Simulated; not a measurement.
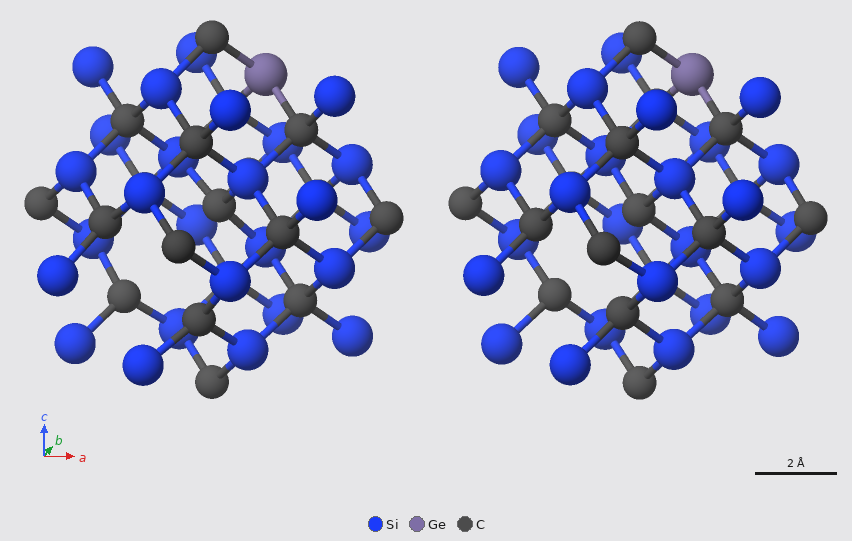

Two geometries of a defect cell of composition Si30GeC32, drawn at one scale. One is the start of a relaxation, the other its converged end. Style: ball-and-stick. Shown: the atoms within 5.0 Å of the atom that moves most (axes of the cell of the calculation (origin shifted)), slightly off an axis.

These are results of DFT, PBEsol, PAW, plane waves, not measurements. Set-up: plane-wave cutoff 420 eV; k-point mesh 1 × 1 × 1; mesh shifted by (0.25, 0.25, 0.25); collinear spin; atoms relaxed in a fixed cell; force threshold 0.03 eV/Å; at most 80 steps.

Question: Which geometry has the lower energy?

Answer: The left one is the relaxed one. The atoms of the start lie slightly off their symmetric places, so part of the fall in energy undoes that. The largest move is that of a C atom, 0.20 Å along [3 2 2]. By element the largest moves are C 0.20 Å, Si 0.05 Å, Ge 0.01 Å. The cell doesn't change. Near-neighbour distances that change, for instance: C–Si 1.922 → 1.838 Å, C–Si 1.947 → 1.876 Å, C–Ge 1.886 → 1.948 Å, C–Si 1.908 → 1.846 Å. Bond angles that change, for instance: C–Si–C 111.2° → 103.7°, Si–C–Si 108.3° → 114.4°, Si–C–Si 108.5° → 114.5°. After 3 geometry steps the energy has fallen by 1.583 eV per cell of the calculation. Largest force component: 2 eV/Å at the start, 0.018 eV/Å at the end. The program noted that the starting moments weren't kept. The run took 47 s on 7 threads of Arm Neoverse-V2, peak memory 1.8 GiB.
